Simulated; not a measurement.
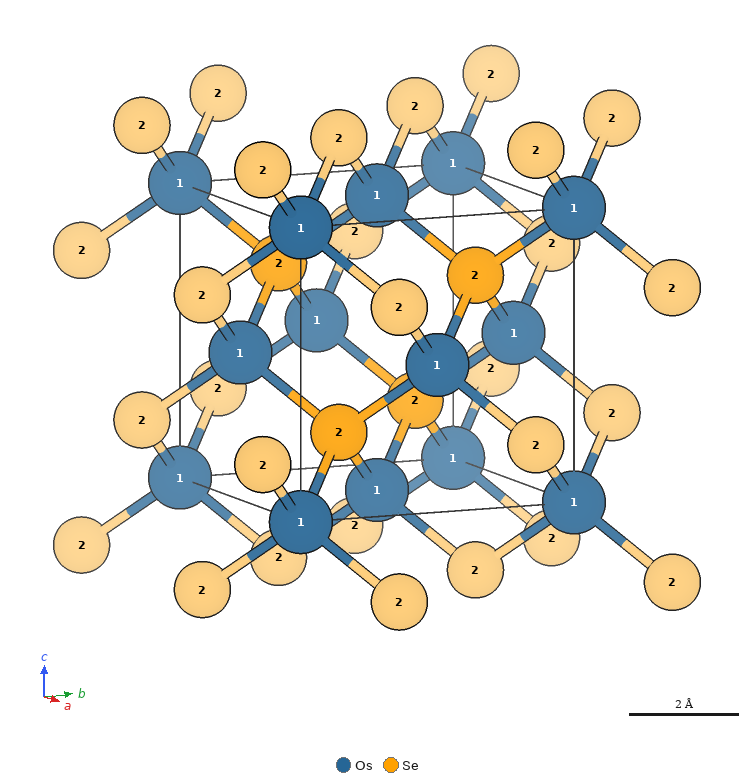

*The structure (ball-and-stick view of the cell 4 times as large as that of the calculation, set on its symmetry axes, seen slightly off an axis; neighbours outside the cell are drawn fainter; atoms are numbered from 1 in the order of the input). An atom can appear more than once, as a periodic image.*

Near neighbours in the periodic cell (some may lie outside the picture): Os has 4 Se at 2.39 Å; Se has 4 Os at 2.39 Å.

Single-point calculation, with input and output: OsSe

OsSe (F-43m, 2 atoms in the cell), computed with DFT PBE, scalar-relativistic, plane waves, PAW, spin-polarised.

The structure was built on a prototype by a generator; it need not be a known phase. It belongs to a series of runs on one base structure; here: volume 21.000 Å³/atom. Figures and captions count atoms from 1; the log counts them from 0 in places.

### The input
```yaml
crystal:
  lattice:
    - [0.0, 2.7589048757, 2.7589048757]
    - [2.7589048757, 0.0, 2.7589048757]
    - [2.7589048757, 2.7589048757, 0.0]
  atoms:
    - { symbol: Os, position: [0.0, 0.0, 0.0], spin: 0.21 }
    - { symbol: Se, position: [0.25, 0.25, 0.25] }
basis:
  ecutwfc: 420
  ecutrho_ratio: 4
kpoints:
  mp_grid: { grid: [6, 6, 6] }
hamiltonian:
  xc: pbe
scf:
  occupations: { method: gaussian, width: 0.05 }
output:
  forces: true
  stress: true
  eigenvalues: true
  populations: true
magnetization:
  spin_polarized: true
```

Hardware: 2 threads of Arm Neoverse V1, 24 GiB of memory available, shared host.

Launched with:
```bash
dft run input.yaml --threads 2 --pin off --max-ram 2662MiB --backend cpu --events-out ev --progress --plain --runs-dir out
```

### What the program printed
```
Engine: dft, aarch64-unknown-linux-gnu
Pseudopotentials: kind: paw
Pseudopotential: Os, paw, valence charge 16, recommended cutoff 420 eV (normal), Os.paw
Pseudopotential: Se, paw, valence charge 16, recommended cutoff 420 eV (normal), Se.paw
Functional definition: PBE
  parameter kappa = 0.804
  parameter beta = 0.06672455060314922
  exchange = pbe_x(kappa = kappa, mu = beta*pi^2/3)
  correlation = pbe_c(beta = beta)
Crystal: 2 atoms, lattice volume = 41.999 Å³
Basis set: ecut = 420 eV, 869 PW (Γ), exchange–correlation on 54×54×54 points (8 copies of the dense FFT grid, shifted against one another)
Bands: 21, of which v1, the nominal top of the filled ones, is band 16 counted from 1 (15 counted from 0)
Symmetry: 24 space group operations
Space group: F-43m (ITA 216), of the structure as read, at distance tolerance 3.5e-5 Å
Magnetic group: BNS 216.74 (UNI 1576), of the structure as read, at distance tolerance 3.5e-5 Å
k-points: 16 of 216 (time reversal used)
Non-local potential: Os, projectors of the file, l = 0: 3, l = 1: 2, l = 2: 2, l = 3: 1
Non-local potential: Se, projectors of the file, l = 0: 2, l = 1: 2, l = 2: 3, l = 3: 1
PAW form: soft (Blöchl's): semilocal exchange-correlation on the pseudo side does not see the compensation charge
PAW one-centre angular grid: Os, 590 points (default); XC on 64 Gauss nodes
PAW one-centre angular grid: Se, 590 points (default); XC on 64 Gauss nodes
Initial density: superposition of atomic densities (chi_scale 0.1, normalization cell)
Starting moments: Σ|m| = 0.21 μB on 1 of 2 sites
Initial wavefunctions: pseudopotential atomic-orbital guess
Functional: x = pbe(κ = 0.804, μ = 0.2195149727645171), c = pbe(β = 0.06672455060314922)
iter 1 solved again at ethr=1.10e-3 eV; its pass at ethr=3.10e-3 eV (dr2=3.52e-1 eV) is discarded
SCF iter   1: F=—  HF=-16851.446589 eV  |F-HF|=—  |Δ(HF+E_count)|=         —  Δρ=2.21e-2 (↑2.11e-2 ↓2.21e-2)  dr2=3.56e-1  dr2_m=5.44e-3  M=0.057 μB ∫|m|=0.065 μB  β_m=0.30  ethr=1.10e-3  ⟨swp⟩=1.0  Hψ=3908  notcnv=0
Mixer restart at iter 1: flushing history
preconditioner: auto → none  [insulator: Δε(μ)=0.055 eV  Ē_g=9.731 eV  σ=0.050 eV  W_gap=0.56  n_scr=14 (ndim 8)  ℏωp=21.4 eV  f_vac=0.003  D(μ)=2.30/eV (n_scr^D=14)  ε∞_Penn≈5.9]
SCF iter   2: F=—  HF=-16851.756897 eV  |F-HF|=—  |Δ(HF+E_count)|=   3.10e-1  Δρ=1.54e-2 (↑1.42e-2 ↓1.54e-2)  dr2=1.77e-1  dr2_m=1.91e-3  M=0.078 μB ∫|m|=0.079 μB  β_m=0.65  ethr=1.10e-3  ⟨swp⟩=2.0  Hψ=818  notcnv=0
preconditioner: auto → Kerker (q_TF=auto, 2.607 Å⁻¹)  [metal: Δε(μ)=0.038 eV  Ē_g=9.736 eV  σ=0.050 eV  W_gap=0.38  n_scr=14 (ndim 8)  ℏωp=21.4 eV  f_vac=0.008  D(μ)=3.17/eV (n_scr^D=26)]
spin=Collinear: Kerker preconditioning applied to the charge; magnetization (m = ρ↑ − ρ↓) channel mixes plain (no charge-response kernel on spin).
SCF iter   3: F=—  HF=-16852.196883 eV  |F-HF|=—  |Δ(HF+E_count)|=   4.40e-1  Δρ=3.99e-3 (↑3.99e-3 ↓1.74e-3)  dr2=1.01e-2  dr2_m=2.11e-3  M=0.202 μB ∫|m|=0.202 μB  β_m=0.82  ethr=5.53e-4  ⟨swp⟩=2.1  Hψ=1053  notcnv=0
SCF iter   4: F=—  HF=-16852.200778 eV  |F-HF|=—  |Δ(HF+E_count)|=   3.89e-3  Δρ=9.29e-4 (↑6.24e-4 ↓9.29e-4)  dr2=7.40e-4  dr2_m=4.38e-5  M=0.278 μB ∫|m|=0.278 μB  β_m=0.85  ethr=3.14e-5  ⟨swp⟩=2.3  Hψ=1359  notcnv=0  defer=26
SCF iter   5: F=—  HF=-16852.202537 eV  |F-HF|=—  |Δ(HF+E_count)|=   1.76e-3  Δρ=7.17e-4 (↑4.17e-4 ↓7.17e-4)  dr2=1.49e-4  dr2_m=1.02e-4  M=0.285 μB ∫|m|=0.286 μB  β_m=0.93  ethr=2.31e-6  ⟨swp⟩=2.0  Hψ=941  notcnv=0  defer=26
SCF iter   6: F=—  HF=-16852.202747 eV  |F-HF|=—  |Δ(HF+E_count)|=   2.10e-4  Δρ=3.23e-4 (↑3.23e-4 ↓2.16e-4)  dr2=2.21e-5  dr2_m=2.58e-5  M=0.295 μB ∫|m|=0.296 μB  β_m=0.96  ethr=4.64e-7  ⟨swp⟩=2.3  Hψ=1215  notcnv=0  defer=26
SCF iter   7: F=—  HF=-16852.202772 eV  |F-HF|=—  |Δ(HF+E_count)|=   2.45e-5  Δρ=3.48e-5 (↑3.48e-5 ↓3.13e-5)  dr2=1.60e-6  dr2_m=5.39e-8  M=0.302 μB ∫|m|=0.302 μB  β_m=0.81  ethr=6.90e-8  ⟨swp⟩=2.0  Hψ=1169  notcnv=0  defer=26
SCF iter   8: F=—  HF=-16852.202769 eV  |F-HF|=—  |Δ(HF+E_count)|=   2.71e-6  Δρ=3.08e-5 (↑3.08e-5 ↓2.39e-5)  dr2=8.37e-7  dr2_m=1.57e-7  M=0.302 μB ∫|m|=0.302 μB  β_m=0.90  ethr=5.00e-9  ⟨swp⟩=2.1  Hψ=1164  notcnv=0  defer=26
SCF iter   9: F=—  HF=-16852.202770 eV  |F-HF|=—  |Δ(HF+E_count)|=   9.28e-7  Δρ=1.69e-5 (↑1.69e-5 ↓1.03e-5)  dr2=5.08e-7  dr2_m=1.11e-8  M=0.301 μB ∫|m|=0.302 μB  β_m=0.95  ethr=2.62e-9  ⟨swp⟩=2.5  Hψ=1127  notcnv=0  defer=26
SCF iter  10: F=—  HF=-16852.202770 eV  |F-HF|=—  |Δ(HF+E_count)|=   1.23e-7  Δρ=4.63e-6 (↑4.63e-6 ↓4.00e-6)  dr2=2.23e-8  dr2_m=3.54e-9  M=0.302 μB ∫|m|=0.302 μB  β_m=0.94  ethr=1.59e-9  ⟨swp⟩=2.0  Hψ=861  notcnv=0  defer=26
SCF iter  11: F=—  HF=-16852.202770 eV  |F-HF|=—  |Δ(HF+E_count)|=   4.40e-8  Δρ=2.27e-6 (↑1.68e-6 ↓2.27e-6)  dr2=9.76e-9  dr2_m=2.56e-10  M=0.302 μB ∫|m|=0.302 μB  β_m=0.97  ethr=6.96e-11  ⟨swp⟩=2.0  Hψ=868  notcnv=0  defer=26
SCF iter  12: F=-16852.202770 eV  HF=-16852.202770 eV  |F-HF|=3.60e-10  |Δ(HF+E_count)|=   5.50e-9  Δρ=5.50e-7 (↑4.02e-7 ↓5.50e-7)  dr2=6.21e-10  dr2_m=1.17e-11  M=0.302 μB ∫|m|=0.302 μB  ethr=3.05e-11  ⟨swp⟩=4.4  Hψ=2353  notcnv=0
SCF 1 converged in 12 iterations: F = -16852.202770 eV  dr2 = 6.21e-10
  greatest PAW one-centre occupation: 1.000 electrons in one spin orbital (limit 2), on the Se atom at site 1 (counted from 0), in its partial waves of l = 2
```

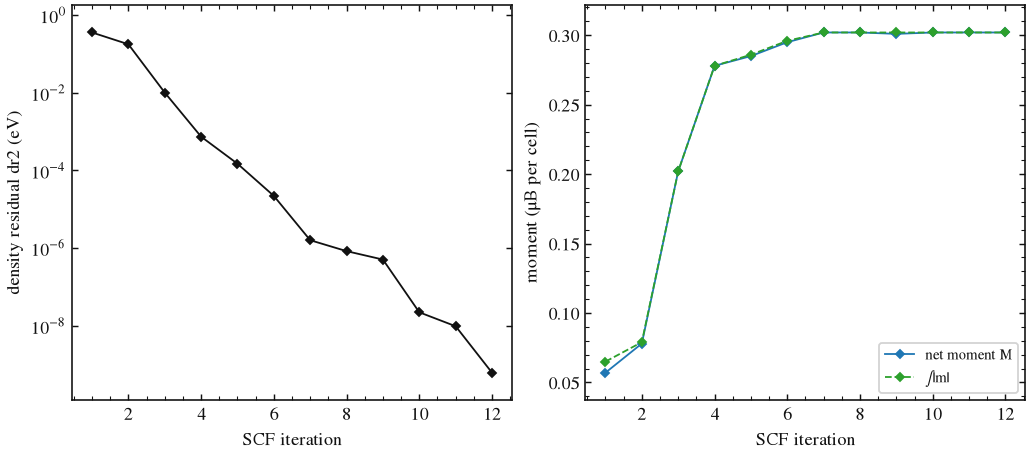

*Convergence of the self-consistent field: density residual dr2 and magnetic moment against the SCF iteration.*

The residual falls at every step. The net moment goes from 0.1 to 0.3 μB per cell.

```
SCF converged after 12 iterations
Magnetization: 0.3016 μB (16.1508 up, 15.8492 down)
Absolute magnetization: 0.3017 μB (∫|ρ↑−ρ↓|, with the PAW one-centre terms)
Spin contamination: 0.0006 ħ² per cell (⟨S²⟩ above its minimum at these occupations)
Per-site moments (μB) at R_I (Å): [(0.1941366990539613, 0.9855787049546415), (0.01258538674064748, 0.9855787049546415)]
Free energy (F): -16852.202770 eV
Harris-Foulkes:  -16852.202770 eV  (|F-HF|=3.60e-10)
Internal energy: -16852.199597 eV  (E = F + TS)
E sigma→0 (E₀):  -16852.201184 eV
Entropy (-TS):   -0.003173 eV (-1.586 meV/atom)
Fermi energy:    13.805738 eV
--- Per-component energies (eV) ---
  E_band       = -575.166072
  E_kinetic    = 684.893939
  E_local      = -3806.670625  (includes V_loc(G=0)·N_el)
  E_nonlocal   = -594.201217
  E_hartree    = 1758.906594
  E_xc         = -369.854906
  E_vxc        = -380.887575  (∫ρ·V_xc dr)
  E_paw        = -10926.489041  (= ΣΔE_a)
  E_vpaw       = 3.887391  (= ΣTr[D̂ρ^β])
  E_aug_tail   = -0.000709  (compensation charges beyond the density's cutoff)
  E_ewald      = -3598.783632
  E_smearing   = -0.003173  (= −TS)
  E_closure    = -0.000000  (closes the sum)
  Σ components = -16852.202770   (vs F -16852.202770, Δ=0.00e0)
--- Forces (eV/Å), atoms counted from 1 ---
  atom   1  Os    -0.00000000     0.00000000     0.00000000
  atom   2  Se    -0.00000000     0.00000000    -0.00000000
  max |Σ_I F_I| component: 3.38e-16 eV/Å
--- Stress (GPa, compression-positive) ---
        0.056046       0.000000       0.000000
        0.000000       0.056046      -0.000000
        0.000000      -0.000000       0.056046
  P = ⅓ Tr σ = 0.0560 GPa (0.560 kbar)
--- Band table (eV; the first three rows and the last of 32) ---
  k-point 0 ↑: bands = ["-72.2135", "-35.7751", "-35.7751", "-35.7751", "-35.7557", "-35.7557", "-31.7477", "-31.7477", "-31.7477", "-2.1104", "7.7197", "7.7197", "7.7197", "11.7324", "11.7324", "14.3678", "17.4013", "17.4013", "17.4013", "20.6507", "20.6507"]
  k-point 1 ↑: bands = ["-72.2134", "-35.7745", "-35.7745", "-35.7729", "-35.7557", "-35.7557", "-31.7565", "-31.7493", "-31.7493", "-1.9085", "7.3827", "7.8422", "7.8422", "11.6689", "11.6689", "14.9605", "16.2420", "16.9932", "16.9932", "19.9839", "21.0772"]
  k-point 2 ↑: bands = ["-72.2132", "-35.7734", "-35.7734", "-35.7686", "-35.7557", "-35.7557", "-31.7741", "-31.7524", "-31.7524", "-1.4785", "6.9669", "8.0560", "8.0560", "11.7813", "11.7813", "13.2326", "15.8592", "15.8592", "16.6380", "20.5796", "21.9659"]
  k-point 15 ↓: bands = ["-72.0967", "-35.7674", "-35.7672", "-35.7623", "-35.7530", "-35.7523", "-31.6322", "-31.6166", "-31.6142", "-0.9260", "6.8872", "8.1673", "9.0527", "11.1012", "11.7508", "12.4772", "13.4851", "14.4739", "20.0835", "20.4828", "22.6102"]
--- Löwdin populations: 2 sites ---
  site symbol       q [e]    m [muB]
     0     Os     15.8449     0.2427
     1     Se     15.8838     0.0402
  spilling = 0.008476 (of n_electrons = 32.000000)
```

### File populations.tsv
```
# site	symbol	l	j	q_up	q_dn
# orbitals = lowdin
# n_electrons = 32.000000
# spilling = 0.008476
0	Os	0_5S	-	0.994904	0.994824
0	Os	0_6S	-	0.317330	0.311836
0	Os	1_5P	-	2.994023	2.993791
0	Os	2_5D	-	3.737578	3.500639
1	Se	0_4S	-	0.877586	0.861117
1	Se	1_4P	-	2.084539	2.060765
1	Se	2_3D	-	4.999915	4.999911
```

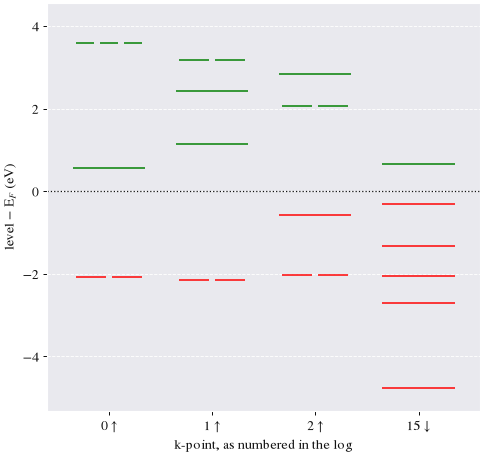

*Kohn–Sham levels near the Fermi level (dotted) at the few k-points that the log prints; levels within 0.02 eV of each other stand side by side.*

The system is metallic on the full mesh.

### Results in brief

```csv
quantity,value
outcome,converged
space group (tolerance 0.01 Å),F-43m (216)
electrons treated,32
free energy,−16852.2028 eV
Fermi energy,13.806 eV
gap on the k-point mesh,none (metallic)
net moment of the cell,0.30 μB
integrated absolute moment,0.30 μB
pressure,0.06 GPa
largest force (length of the vector),under 0.001 eV/Å
wall time,2.8 s (CPU time 5.2 s)
peak memory,0.32 GiB
```

### Notes

Spin–orbit coupling is left out, which matters for Os.
